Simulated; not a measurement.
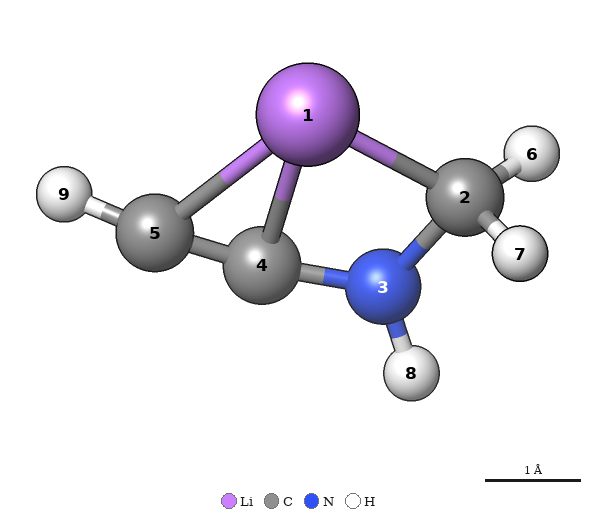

The atoms are numbered. The geometry was computed by an optimisation with PBE0-D4/def2-TZVP. No frequency run is at hand to confirm it as a minimum.

Which atoms are bonded, and how long are the bonds?

| bond | length (Å) |
| --- | --- |
| Li1–C2 | 2.031 |
| Li1–C4 | 2.187 |
| Li1–C5 | 2.315 |
| C2–N3 | 1.490 |
| C2–H6 | 1.094 |
| C2–H7 | 1.097 |
| N3–C4 | 1.305 |
| N3–H8 | 1.011 |
| C4–C5 | 1.230 |
| C5–H9 | 1.068 |

Run time: the PBE0-D4/def2-TZVP relaxation behind this (9 atoms in its input) took 61 s (wall time) on 2 threads of Arm Neoverse V2. The host was shared with other jobs. The program was a development build.
